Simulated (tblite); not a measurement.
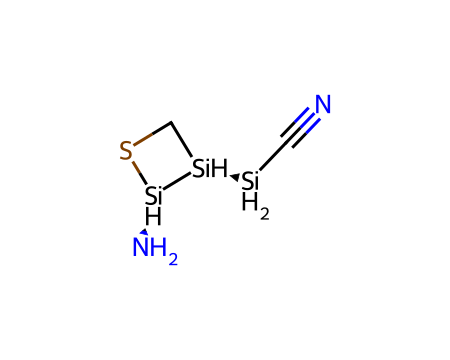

The picture comes from a calculation with tblite.

Skeletal drawing of a molecule.

Q: Transcribe the drawing into SMILES.

A: N#C[SiH2][Si@@H]1CS[Si@@H]1N

Q: What is the molecular formula?

A: C2H8N2SSi3.

Q: An optimisation with GFN2-xTB gave a structure of which point group?

A: C1.

The GFN2-xTB harmonic vibrations run behind this (16 atoms in its input) took 3.1 s (wall time) on one thread of Intel Xeon at 2.5 GHz, with a peak memory of 0.18 GiB. The host was shared with other jobs.
